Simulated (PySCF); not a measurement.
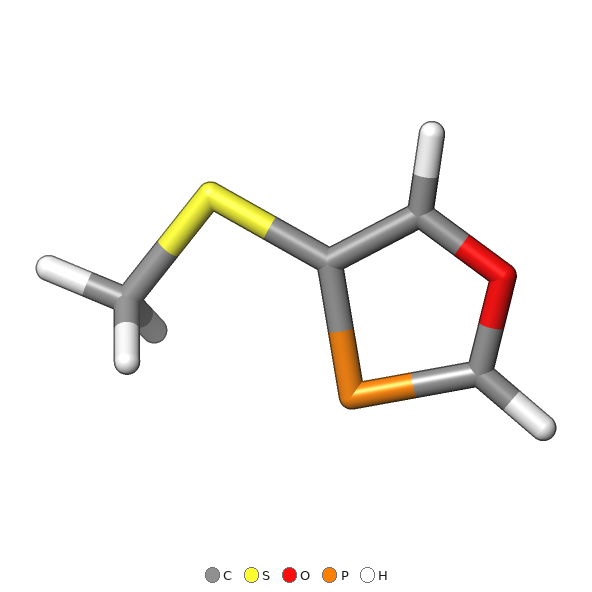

The computed structure is the end point of a GFN2-xTB optimisation. No frequency run is at hand to confirm it as a minimum.

Identify the structure.

It has 12 atoms: 4 carbon, 5 hydrogen, 1 oxygen, 1 phosphorus and 1 sulfur (C4H5OPS). Its SMILES string is `CSc1cocp1`. Independent rings (smallest set): 1 of 5 members, 1 of them aromatic. Among its groups: thioether. This geometry has Cs symmetry. Coordination: 1 C tetrahedral; 1 S bent; 3 C trigonal planar; 1 O bent; 1 P bent.

The parts below concern this one geometry. Atoms keep their numbers from picture to picture.

Dipole moment

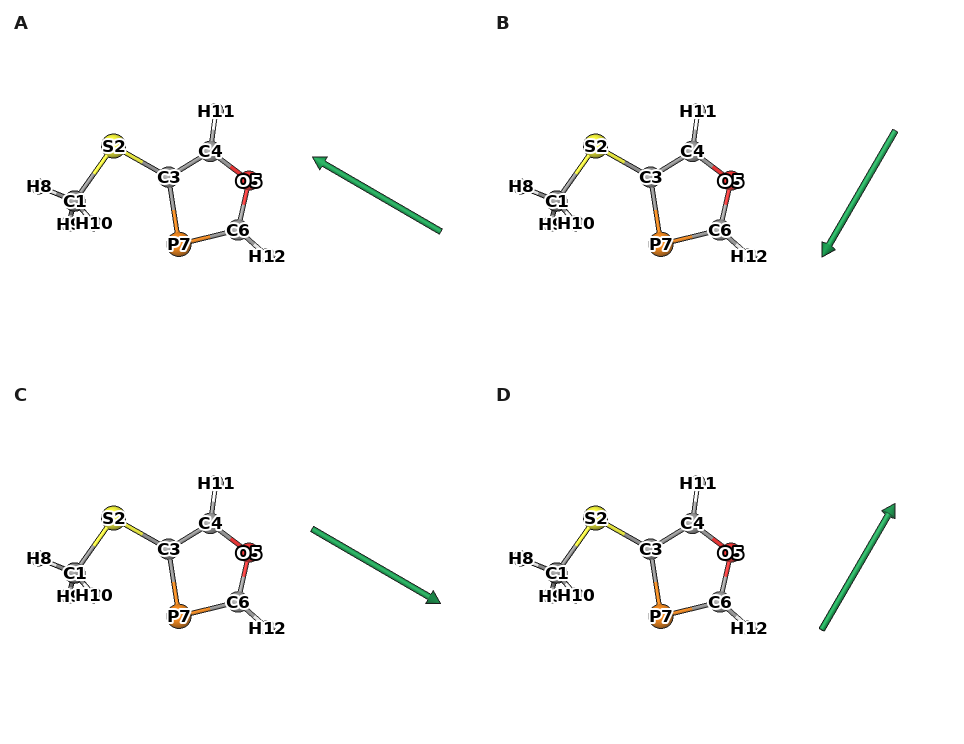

The same molecule four times, each with an arrow. No frequency run is at hand to confirm it as a minimum. Method: B3LYP/pcJ-1, gas phase (PySCF 2.14.0).

> Which arrow points along the dipole moment, from the negative to the positive end?

B. The dipole moment is 0.54 D; it points from the side of H11 to the side of H9, H10 (the outermost atoms at the two ends).

Spin–spin coupling

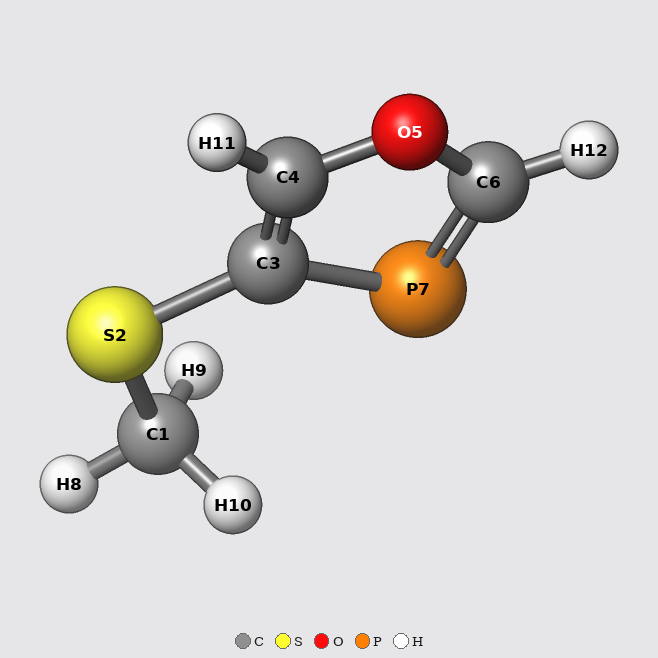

No frequency run is at hand to confirm it as a minimum. Properties computed with B3LYP/pcJ-1 indirect spin-spin coupling, non-relativistic, gas phase (PySCF 2.14.0). Isotopes: 13C, 1H, 17O, 31P, 33S.

Give the spin–spin coupling constants of these pairs, with the number of bonds between them: C3/P7, C6/P7, S2/P7, C4/P7, O5/P7, P7/H12, C1/P7, P7/H11.

| pair | bonds apart | J (Hz) |
| --- | --- | --- |
| C3, P7 | 1 | −78.6 |
| C6, P7 | 1 | −71.3 |
| S2, P7 | 2 | −4.9 |
| C4, P7 | 2 | −6.4 |
| O5, P7 | 2 | 16.9 |
| P7, H12 | 2 | 49.9 |
| C1, P7 | 3 | 30.1 |
| P7, H11 | 3 | 2.1 |

Quadrupole coupling

No frequency run is at hand to confirm it as a minimum. Electric field gradients from the ground-state density, B3LYP/pcJ-1 (PySCF 2.14.0), non-relativistic apart from any core potentials.

Give the largest field-gradient component, the quadrupole coupling constant and the asymmetry for 33S at S2 (Q = −67.81 mb), 17O at O5 (Q = −25.6 mb), 2H at H8 (Q = 2.86 mb), 2H at H9 (Q = 2.86 mb).

```csv
atom,V_zz (a.u.),e²qQ/h (MHz),η
S2,−2.964,47.2,0.65
O5,1.406,−8.46,0.16
H8,0.305,0.205,0.05
H9,0.297,0.200,0.04
```

The geometry is semi-empirical. Around P such bond lengths and angles can be off by a tenth of an ångström or more and by several degrees, and values that hang on the shape move with them.

Run time: the B3LYP/pcJ-1 indirect spin-spin coupling run behind this (12 atoms in its input) took 1.9 min on one thread (processor not recorded).
